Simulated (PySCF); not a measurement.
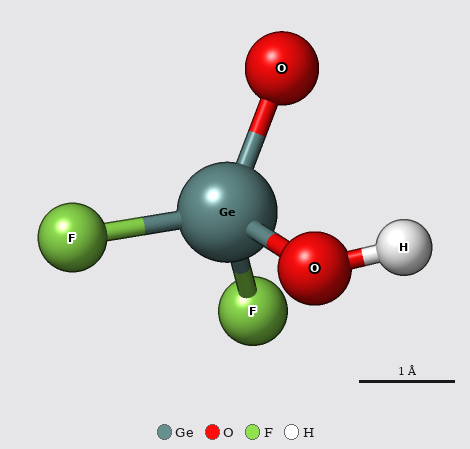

The structure as given in the input (ball-and-stick view, seen at a tilt). Sticks mark near contacts. Bond lengths as drawn: F–Ge 1.70 to 1.72 Å, Ge–O 1.62 to 1.70 Å and H–O 0.97 Å.

# Run report: GeHO₂F₂, geometry relaxation

- system: GeHO₂F₂, multiplicity 2
- method: PBE0-D3(BJ)/def2-SVP geometry optimisation, gas phase (PySCF 2.14.0)

Input file:
```
{"job": {"xc": "PBE0", "basis": "def2-SVP", "d3": "d3bj", "grid": 2, "kind": "geom", "shake": 0.01}, "charge": 0, "multiplicity": 2}
Ge    -0.437662    -0.061691     0.001457
O      1.225484    -0.192373    -0.334026
F     -1.235167    -1.119183    -1.057804
F     -0.951828     1.498509    -0.514508
O     -0.448060    -0.343542     1.601506
H      1.868274     0.186275     0.280285
```

The first line tells a small driver script what to run in PySCF; the rest is the geometry in Å.

Launched with:
```bash
OMP_NUM_THREADS=1 python <driver script> task.json out
```

What the program printed:
```
step   0  E = -2426.60659060  max force = 0.102546
step   1  E = -2426.62288754  max force = 0.020659
step   2  E = -2426.62450559  max force = 0.011197
step   3  E = -2426.62496303  max force = 0.001936
step   4  E = -2426.62501871  max force = 0.001123
step   5  E = -2426.62505160  max force = 0.001747
step   6  E = -2426.62506987  max force = 0.001106
step   7  E = -2426.62507962  max force = 0.000315
optimisation converged
```

Trajectory as extended XYZ (Å, eV, eV/Å), 8 frames, from step=0 to step=7:
```
6
Properties=species:S:1:pos:R:3:forces:R:3 step=0 energy=-66031.32866
Ge   -0.4377   -0.0617    0.0015   -0.5859   1.7323  -5.1217
O     1.2255   -0.1924   -0.3340    1.7427  -0.3116  -0.2881
F    -1.2352   -1.1192   -1.0578   -0.3375  -0.3348  -0.0706
F    -0.9518    1.4985   -0.5145   -0.2332  -0.1445   0.2682
O    -0.4481   -0.3435    1.6015   -0.3743  -0.9418   5.2731
H     1.8683    0.1863    0.2803   -0.2118   0.0004  -0.0608
6
Properties=species:S:1:pos:R:3:forces:R:3 step=1 energy=-66031.77212
Ge   -0.3767   -0.0318   -0.0743    0.6117  -1.0623   0.9397
O     1.3329   -0.1922   -0.4710   -0.8255   0.0493  -0.1727
F    -1.2762   -1.1780   -0.9889    0.2953   0.3589   0.1681
F    -1.0992    1.4777   -0.3730   -0.0655   0.3234  -0.1063
O    -0.4557   -0.3621    1.7145   -0.0771   0.2343  -0.9375
H     1.8962    0.2556    0.1688    0.0610   0.0964   0.1088
6
Properties=species:S:1:pos:R:3:forces:R:3 step=2 energy=-66031.81615
Ge   -0.3681   -0.0473   -0.0551    0.1097  -0.3041   0.5758
O     1.3138   -0.1937   -0.4803   -0.1410   0.0780  -0.0309
F    -1.2564   -1.1685   -0.9861    0.0265   0.0290  -0.0234
F    -1.0748    1.4783   -0.3679    0.0225   0.0610   0.0013
O    -0.4751   -0.3638    1.7132   -0.0572   0.1351  -0.4851
H     1.8820    0.2641    0.1525    0.0395   0.0010  -0.0378
6
Properties=species:S:1:pos:R:3:forces:R:3 step=3 energy=-66031.82859
Ge   -0.3644   -0.0617   -0.0363   -0.0403   0.0642   0.0719
O     1.3055   -0.1913   -0.4847    0.0995   0.0190   0.0119
F    -1.2467   -1.1650   -0.9885   -0.0349  -0.0691  -0.0504
F    -1.0535    1.4752   -0.3535    0.0182  -0.0149   0.0397
O    -0.5103   -0.3620    1.7117   -0.0422   0.0169  -0.0154
H     1.8907    0.2739    0.1275   -0.0004  -0.0161  -0.0577
6
Properties=species:S:1:pos:R:3:forces:R:3 step=4 energy=-66031.83011
Ge   -0.3640   -0.0643   -0.0313    0.0031   0.0560  -0.0577
O     1.3063   -0.1919   -0.4853    0.0253  -0.0144   0.0053
F    -1.2437   -1.1662   -0.9909   -0.0024  -0.0292  -0.0132
F    -1.0483    1.4754   -0.3443    0.0079  -0.0111   0.0326
O    -0.5279   -0.3615    1.7128   -0.0311  -0.0059   0.0573
H     1.8988    0.2777    0.1153   -0.0028   0.0046  -0.0243
6
Properties=species:S:1:pos:R:3:forces:R:3 step=5 energy=-66031.83101
Ge   -0.3630   -0.0657   -0.0278    0.0311   0.0095  -0.0898
O     1.3072   -0.1949   -0.4857   -0.0290  -0.0318  -0.0008
F    -1.2383   -1.1677   -0.9939    0.0175   0.0073   0.0120
F    -1.0433    1.4767   -0.3327   -0.0035   0.0051   0.0181
O    -0.5465   -0.3624    1.7146   -0.0153  -0.0113   0.0579
H     1.9051    0.2832    0.1017   -0.0008   0.0212   0.0027
6
Properties=species:S:1:pos:R:3:forces:R:3 step=6 energy=-66031.83150
Ge   -0.3614   -0.0670   -0.0260    0.0222  -0.0157  -0.0569
O     1.3079   -0.1991   -0.4856   -0.0293  -0.0281   0.0019
F    -1.2325   -1.1684   -0.9970    0.0153   0.0193   0.0142
F    -1.0389    1.4781   -0.3218   -0.0064   0.0102   0.0055
O    -0.5612   -0.3648    1.7161   -0.0004  -0.0089   0.0266
H     1.9074    0.2904    0.0905   -0.0014   0.0232   0.0086
6
Properties=species:S:1:pos:R:3:forces:R:3 step=7 energy=-66031.83177
Ge   -0.3601   -0.0687   -0.0256   -0.0003  -0.0155  -0.0071
O     1.3086   -0.2027   -0.4842   -0.0064  -0.0151   0.0077
F    -1.2285   -1.1683   -1.0002    0.0041   0.0139   0.0043
F    -1.0357    1.4788   -0.3141   -0.0036   0.0059  -0.0022
O    -0.5692   -0.3688    1.7164    0.0087  -0.0054  -0.0052
H     1.9062    0.2989    0.0838   -0.0025   0.0162   0.0025
```

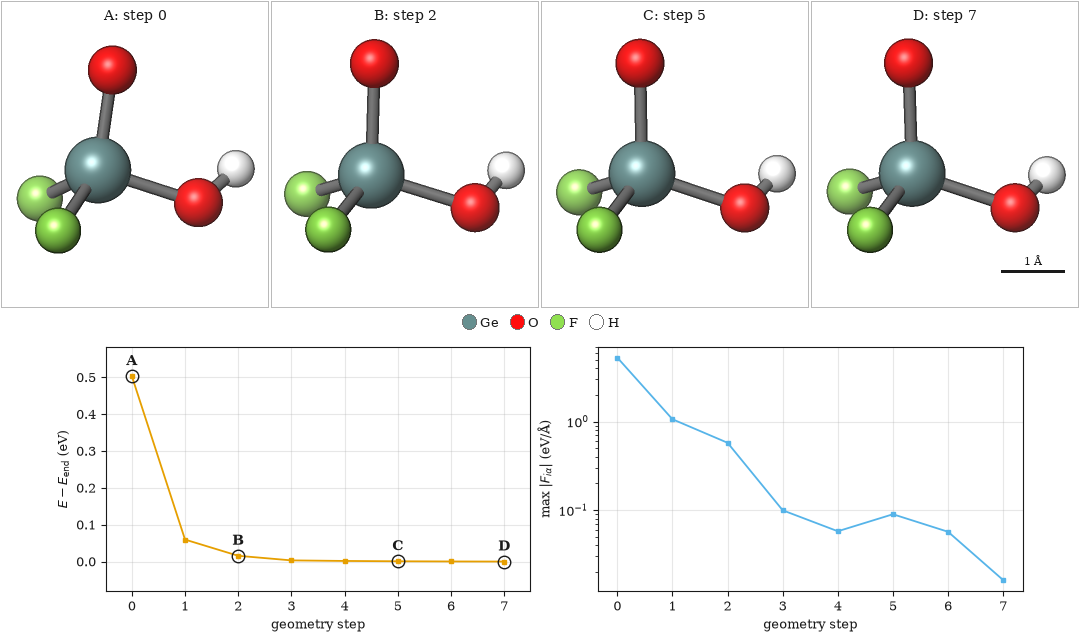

Frames of the relaxation (ball-and-stick view, seen at a tilt) above the curves, on which the letters mark them (steps are counted from 0).

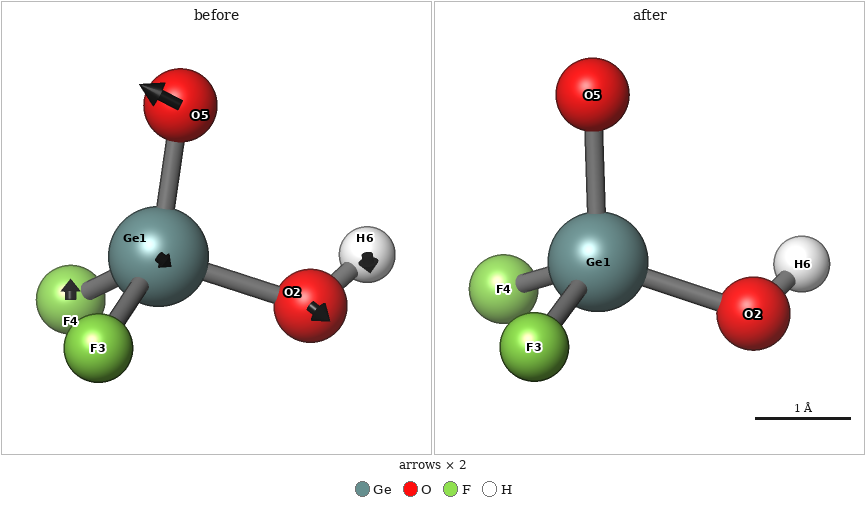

Before (left) and after (right) the relaxation, at one scale (ball-and-stick view, seen at a tilt). The black arrows give the displacements, magnified 2 times. After 7 geometry steps the energy has fallen by 0.503 eV. The largest force component goes from 5.3 to 0.016 eV/Å. O5 moves most after the best rigid fit: 0.25 Å. By element the largest moves are O 0.25 Å, H 0.11 Å, F 0.11 Å, Ge 0.09 Å. Among the contacts that change: Ge1–O5 1.625 → 1.780 Å, Ge1–O2 1.702 → 1.736 Å, Ge1–F3 1.696 → 1.707 Å, Ge1–F4 1.722 → 1.713 Å. Among the angles that change: F4–Ge1–O5 116.8° → 105.7°, O2–Ge1–O5 100.8° → 111.0°, F3–Ge1–O5 120.3° → 113.0°. (Atoms are counted from 1 in the order of the input.)

Summary:

```tsv
quantity	value
outcome	converged
total energy	−2426.625080 hartree
⟨S²⟩	0.753
dipole moment	2.37 D
point group	C1
hardware	1 CPU thread, shared host
wall time	77 s
peak memory	0.47 GiB
```

Hardware: one thread of Arm Neoverse V2. The machine was shared with other jobs.
